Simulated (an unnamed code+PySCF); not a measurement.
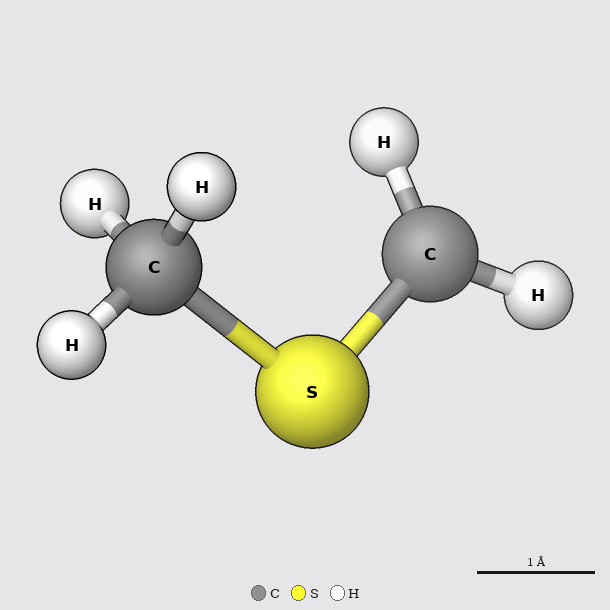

State: neutral, doublet. Geometry: a fixed input geometry, not necessarily a minimum. Basis: cc-pVTZ on H, C; cc-pV(T+d)Z on S. Computed at fixed atoms with the unnamed code. R, U and RO name restricted, unrestricted and restricted open-shell orbitals; core potentials come with def2 and Stuttgart sets past Kr, some runs use density fitting (about 1 meV), and each entry rests on the lowest determinant that the runs found.

```xyz
8
charge 0, multiplicity 2
C    -1.4103    0.4444    0.0215
S     0.1307   -0.6234   -0.0196
C     1.3754    0.5676    0.0412
H    -2.2662   -0.2286   -0.0243
H    -1.4470    1.0190    0.9469
H    -1.4331    1.1132   -0.8399
H     1.1837    1.5824   -0.2801
H     2.3885    0.2026    0.1263
```

Give total energies (hartree), correlation energies and ⟨S²⟩ of the determinant for RO-MP2 (7 frozen); U-MP2 (7 frozen).

```csv
method,energy (Eh),correlation (mEh),⟨S²⟩
U-MP2 (7 frozen),-476.6804,-503.6,0.77
RO-MP2 (7 frozen),-476.6813,-510.7,0.75
```
